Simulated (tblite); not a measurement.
## Run report: C6H5BrClN, geometry relaxation (part 1 of 2)

The run: geometry relaxation of C6H5BrClN. Method and program: GFN2-xTB geometry optimisation, gas phase (tblite 0.8.0).

It belongs to a series of runs on one base structure; here: H on C replaced by CN.

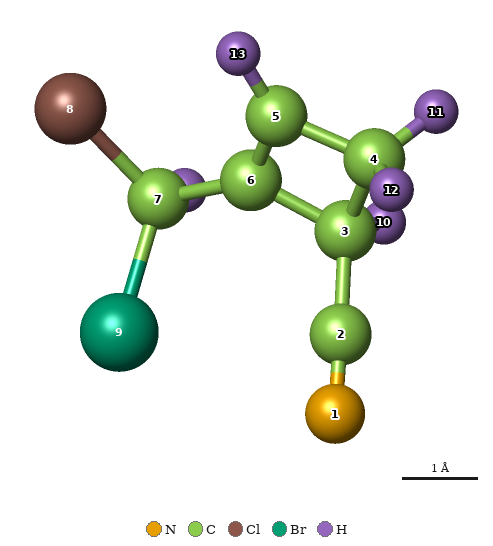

Figure 1. The starting structure (ball-and-stick view, seen at a tilt; atoms are numbered from 1 in the order of the input). Bond lengths as drawn: Br–C 1.92 Å, C–C 1.31 to 1.52 Å, C–Cl 1.76 Å, C–H 1.10 to 1.13 Å and C–N 1.13 Å.

## Input file
```
{"job": {"kind": "relax", "xc": "GFN2-xTB", "basis": "xTB"}, "charge": 0, "multiplicity": 1}
N     -1.612600     2.088100    -1.457800
C     -1.353800     1.163300    -0.858100
C     -0.987200    -0.041600    -0.089200
C     -0.907800     0.182100     1.372700
C      0.506900    -0.126200     1.258600
C      0.433700    -0.311900    -0.035100
C      1.427400    -0.672600    -1.123400
Cl     3.001000    -0.860600    -0.353600
Br     1.345700     0.765100    -2.394400
H     -1.536200    -0.965600    -0.411700
H     -1.511300    -0.622100     1.885400
H     -1.158600     1.201500     1.740400
H      1.328100    -0.172500     1.985800
H      1.024100    -1.627500    -1.542000
```

The first line tells a small driver script what to run in tblite; the rest is the geometry in Å.

Hardware: 1 CPU thread, shared host.

Launch command:
```bash
OMP_NUM_THREADS=1 python <driver script> task.json out
```

## What the program printed
```
step      E/eV     max force
  0    -730.21141    4.009
  1    -730.42061    5.187
  2    -730.49469    5.398
  3    -730.60803    2.426
  4    -730.65701    0.915
  5    -730.69261    0.527
  6    -730.74472    0.778
  7    -730.76364    0.466
  8    -730.77644    0.328
  9    -730.78697    0.365
 10    -730.79333    0.282
 11    -730.79612    0.127
 12    -730.79761    0.085
 13    -730.79855    0.115
 14    -730.79928    0.106
 15    -730.79990    0.069
 16    -730.80056    0.083
 17    -730.80128    0.092
 18    -730.80196    0.089
 19    -730.80250    0.063
 20    -730.80298    0.060
 21    -730.80355    0.070
 22    -730.80424    0.102
 23    -730.80491    0.099
 24    -730.80540    0.055
 25    -730.80573    0.049
 26    -730.80596    0.040
 27    -730.80616    0.050
 28    -730.80631    0.035
 29    -730.80641    0.024
 30    -730.80650    0.032
 31    -730.80657    0.035
 32    -730.80665    0.026
 33    -730.80675    0.025
 34    -730.80688    0.031
 35    -730.80708    0.057
 36    -730.80741    0.084
 37    -730.80794    0.093
 38    -730.80857    0.072
 39    -730.80910    0.068
 40    -730.80962    0.070
 41    -730.81010    0.066
 42    -730.81075    0.087
 43    -730.81186    0.102
 44    -730.81333    0.113
 45    -730.81495    0.098
 46    -730.81628    0.076
 47    -730.81708    0.098
 48    -730.81726    0.160
 49    -730.81867    0.090
 50    -730.81946    0.055
 51    -730.82116    0.063
 52    -730.82177    0.063
 53    -730.82375    0.072
 54    -730.82515    0.073
 55    -730.82475    0.157
 56    -730.82637    0.078
 57    -730.82672    0.053
 58    -730.82700    0.036
 59    -730.82715    0.035
 60    -730.82728    0.028
 61    -730.82740    0.023
 62    -730.82756    0.026
 63    -730.82777    0.034
 64    -730.82800    0.041
 65    -730.82820    0.038
 66    -730.82833    0.029
 67    -730.82841    0.021
 68    -730.82847    0.022
 69    -730.82852    0.017
 70    -730.82855    0.023
 71    -730.82856    0.013
 72    -730.82858    0.014
 73    -730.82860    0.010
 74    -730.82861    0.011
 75    -730.82864    0.013
 76    -730.82867    0.014
 77    -730.82871    0.018
 78    -730.82878    0.018
 79    -730.82888    0.022
 80    -730.82898    0.030
 81    -730.82900    0.037
 82    -730.82904    0.064
 83    -730.82918    0.021
 84    -730.82923    0.020
 85    -730.82936    0.053
 86    -730.82944    0.022
 87    -730.82953    0.024
 88    -730.82726    0.240
 89    -730.82976    0.034
 90    -730.82990    0.025
 91    -730.82659    0.208
 92    -730.82992    0.030
 93    -730.83012    0.037
 94    -730.82973    0.152
 95    -730.83049    0.043
 96    -730.83074    0.039
 97    -730.82921    0.276
 98    -730.83152    0.033
 99    -730.83211    0.040
100    -730.82793    0.169
101    -730.83207    0.038
102    -730.83280    0.156
103    -730.83366    0.095
104    -730.83749    0.077
105    -730.83698    0.391
106    -730.84400    0.196
107    -730.84993    0.087
108    -730.84930    0.459
109    -730.85571    0.406
110    -730.85906    0.290
111    -730.86355    0.358
112    -730.86873    0.125
113    -730.87285    0.140
114    -730.87279    0.358
115    -730.87760    0.182
116    -730.87893    0.071
117    -730.87961    0.139
118    -730.88043    0.073
119    -730.88092    0.075
120    -730.88170    0.043
121    -730.88201    0.041
122    -730.88220    0.046
123    -730.88241    0.028
124    -730.88256    0.042
125    -730.88278    0.052
126    -730.88320    0.064
127    -730.88373    0.068
128    -730.88416    0.043
129    -730.88452    0.036
130    -730.88479    0.033
131    -730.88503    0.035
132    -730.88530    0.045
133    -730.88561    0.041
134    -730.88595    0.057
135    -730.88635    0.062
136    -730.88684    0.059
137    -730.88712    0.048
138    -730.88746    0.034
139    -730.88769    0.025
140    -730.88782    0.020
141    -730.88788    0.019
142    -730.88791    0.015
143    -730.88794    0.012
144    -730.88797    0.013
145    -730.88799    0.020
146    -730.88803    0.023
147    -730.88807    0.020
148    -730.88812    0.016
149    -730.88817    0.016
150    -730.88821    0.013
151    -730.88823    0.012
152    -730.88825    0.010
153    -730.88826    0.007
```

## Trajectory as extended XYZ (Å, eV, eV/Å), 15 of the 154 frames kept, from step=0 to step=153
```
14
Properties=species:S:1:pos:R:3:forces:R:3 step=0 energy=-730.21141
N    -1.6126    2.0881   -1.4578   -0.4050   1.0960  -0.5230
C    -1.3538    1.1633   -0.8581    0.2520  -2.0890   0.8730
C    -0.9872   -0.0416   -0.0892   -2.4130   0.3950  -3.1770
C    -0.9078    0.1821    1.3727   -2.2500  -0.0340   2.7880
C     0.5069   -0.1262    1.2586    2.4520  -0.0310   1.9990
C     0.4337   -0.3119   -0.0351    2.7950  -0.5630  -1.5670
C     1.4274   -0.6726   -1.1234   -1.6300  -0.5170   1.2970
Cl    3.0010   -0.8606   -0.3536    0.2720  -0.1850  -0.2730
Br    1.3457    0.7651   -2.3944    0.4070   0.1200  -0.7270
H    -1.5362   -0.9656   -0.4117   -0.1570   0.9440   0.0370
H    -1.5113   -0.6221    1.8854    0.4600   1.0310   0.1010
H    -1.1586    1.2015    1.7404   -0.0200  -0.7390  -0.1250
H     1.3281   -0.1725    1.9858   -0.5770   0.0190  -0.4110
H     1.0241   -1.6275   -1.5420    0.8140   0.5530  -0.2920
14
Properties=species:S:1:pos:R:3:forces:R:3 step=11 energy=-730.79612
N    -1.6627    2.0851   -1.4316   -0.0220  -0.0960   0.0550
C    -1.3786    1.1303   -0.8702   -0.0560   0.1020   0.0500
C    -1.0217   -0.0440   -0.1197    0.0110   0.0060  -0.0390
C    -0.9521    0.1661    1.4289    0.0050  -0.0170  -0.0480
C     0.5197   -0.1217    1.2967   -0.0060  -0.0020  -0.0490
C     0.4716   -0.3188   -0.0229    0.0000   0.0440   0.0240
C     1.4272   -0.6724   -1.0875   -0.0790  -0.0470   0.0840
Cl    3.0561   -0.9163   -0.4260    0.0210   0.0100   0.0070
Br    1.4480    0.7231   -2.5058    0.0890   0.0230  -0.0190
H    -1.6261   -0.8910   -0.4571    0.0040   0.0220   0.0600
H    -1.5239   -0.5629    2.0036    0.0540   0.0270  -0.0380
H    -1.2086    1.1720    1.7644    0.0520  -0.0610  -0.0490
H     1.3110   -0.1670    2.0229   -0.0680   0.0140  -0.0280
H     1.1395   -1.5830   -1.6177   -0.0040  -0.0260  -0.0100
14
Properties=species:S:1:pos:R:3:forces:R:3 step=22 energy=-730.80424
N    -1.7218    2.0900   -1.4028   -0.0340   0.0340  -0.0310
C    -1.4093    1.1358   -0.8583    0.0150  -0.0360   0.0540
C    -1.0251   -0.0402   -0.1263    0.0020   0.0050   0.0200
C    -0.9449    0.1678    1.4202   -0.0140  -0.0050  -0.0310
C     0.5229   -0.1199    1.2819   -0.0330   0.0360   0.0190
C     0.4699   -0.3107   -0.0371    0.0060   0.0130  -0.0130
C     1.4290   -0.6773   -1.0903    0.0830  -0.0480   0.0360
Cl    3.0540   -0.9327   -0.4039   -0.0670  -0.0230  -0.0040
Br    1.5179    0.7165   -2.5065   -0.0110   0.0130  -0.0040
H    -1.6346   -0.8893   -0.4451    0.0190  -0.0060  -0.0110
H    -1.5090   -0.5640    1.9952   -0.0060   0.0250   0.0130
H    -1.1932    1.1743    1.7533   -0.0020  -0.0210   0.0060
H     1.3039   -0.1613    2.0165    0.0290  -0.0100  -0.0340
H     1.1395   -1.5894   -1.6189    0.0120   0.0230  -0.0180
14
Properties=species:S:1:pos:R:3:forces:R:3 step=33 energy=-730.80675
N    -1.7658    2.0869   -1.3896    0.0010  -0.0160   0.0000
C    -1.4292    1.1371   -0.8508    0.0060   0.0130  -0.0140
C    -1.0254   -0.0374   -0.1277    0.0090  -0.0140  -0.0190
C    -0.9419    0.1707    1.4170   -0.0060   0.0040   0.0060
C     0.5260   -0.1129    1.2754    0.0070   0.0170  -0.0080
C     0.4704   -0.3037   -0.0438    0.0120  -0.0130   0.0020
C     1.4355   -0.6819   -1.0883    0.0070  -0.0040   0.0070
Cl    3.0410   -0.9692   -0.3805    0.0000  -0.0080  -0.0080
Br    1.5514    0.7217   -2.4969    0.0080   0.0180   0.0060
H    -1.6253   -0.8911   -0.4507   -0.0140  -0.0140   0.0060
H    -1.5043   -0.5571    1.9975   -0.0040  -0.0130   0.0090
H    -1.1933    1.1762    1.7486    0.0050   0.0170   0.0130
H     1.3175   -0.1558    1.9989   -0.0100   0.0020   0.0020
H     1.1427   -1.5840   -1.6311   -0.0220   0.0100  -0.0010
14
Properties=species:S:1:pos:R:3:forces:R:3 step=44 energy=-730.81333
N    -1.8178    2.0103   -1.4326    0.0300  -0.0600   0.0090
C    -1.4516    1.0846   -0.8706   -0.0180   0.1090  -0.0240
C    -1.0218   -0.0597   -0.1166    0.0390  -0.0310  -0.0880
C    -0.9313    0.1872    1.4196   -0.0320   0.0050   0.0190
C     0.5408   -0.0687    1.2757    0.0060  -0.0410  -0.0030
C     0.4792   -0.3033   -0.0370    0.0260  -0.0210   0.0210
C     1.4313   -0.6820   -1.0937   -0.0470   0.0320  -0.0110
Cl    3.0050   -1.1546   -0.4109   -0.1020   0.0110  -0.0300
Br    1.6692    0.8402   -2.3681    0.0330  -0.0200   0.0030
H    -1.6139   -0.9258   -0.4194   -0.0040  -0.0570   0.0330
H    -1.4773   -0.5411    2.0134    0.0010  -0.0400   0.0500
H    -1.2051    1.1904    1.7361    0.0030   0.0600   0.0020
H     1.3312   -0.0777    2.0019    0.0100  -0.0010  -0.0320
H     1.0616   -1.5002   -1.7201    0.0550   0.0530   0.0510
14
Properties=species:S:1:pos:R:3:forces:R:3 step=55 energy=-730.82475
N    -1.9098    1.8092   -1.5450    0.0090  -0.0430  -0.0010
C    -1.5283    0.9404   -0.9076   -0.0440   0.0270   0.0150
C    -1.0390   -0.1275   -0.0811   -0.0100   0.0080   0.0140
C    -0.9156    0.2164    1.4383   -0.0070   0.0040  -0.0410
C     0.5624    0.0138    1.2588   -0.0060   0.0200   0.0240
C     0.4738   -0.2741   -0.0413    0.0370  -0.0620   0.0040
C     1.4048   -0.6212   -1.1234    0.0440  -0.0680  -0.0940
Cl    2.7914   -1.5666   -0.5093   -0.1040   0.1060  -0.0510
Br    2.0624    1.0380   -2.0364   -0.0280  -0.1180   0.0710
H    -1.5799   -1.0524   -0.2947   -0.0170   0.0210  -0.0270
H    -1.4148   -0.4915    2.1004    0.0400   0.0700  -0.0370
H    -1.2110    1.2356    1.6866   -0.0020  -0.0530   0.0310
H     1.3785    0.0804    1.9518    0.0140  -0.0040   0.0120
H     0.9245   -1.2010   -1.9193    0.0750   0.0920   0.0780
14
Properties=species:S:1:pos:R:3:forces:R:3 step=66 energy=-730.82833
N    -1.9421    1.7605   -1.5739   -0.0010   0.0090  -0.0100
C    -1.5475    0.9169   -0.9118   -0.0170  -0.0090   0.0100
C    -1.0448   -0.1344   -0.0727    0.0020   0.0000  -0.0080
C    -0.9077    0.2263    1.4401    0.0000  -0.0090  -0.0100
C     0.5691    0.0275    1.2505    0.0000   0.0140  -0.0020
C     0.4691   -0.2785   -0.0451    0.0080   0.0000   0.0020
C     1.4014   -0.6152   -1.1312    0.0160   0.0240  -0.0040
Cl    2.7404   -1.6252   -0.5324    0.0010  -0.0140  -0.0090
Br    2.1400    1.0485   -1.9481   -0.0100  -0.0090   0.0080
H    -1.5873   -1.0612   -0.2752   -0.0060   0.0050   0.0000
H    -1.3928   -0.4771    2.1140   -0.0040   0.0080  -0.0020
H    -1.2098    1.2425    1.6889    0.0120  -0.0140   0.0010
H     1.3919    0.1047    1.9353   -0.0010  -0.0020   0.0020
H     0.9195   -1.1358   -1.9606    0.0010  -0.0020   0.0220
```

Cost: the GFN2-xTB geometry optimisation behind this (14 atoms in its input) needed 1.1 s (wall time) on one thread of Arm Neoverse V2, with a peak memory of 0.18 GiB. The machine was shared with other jobs, which can slow a run.
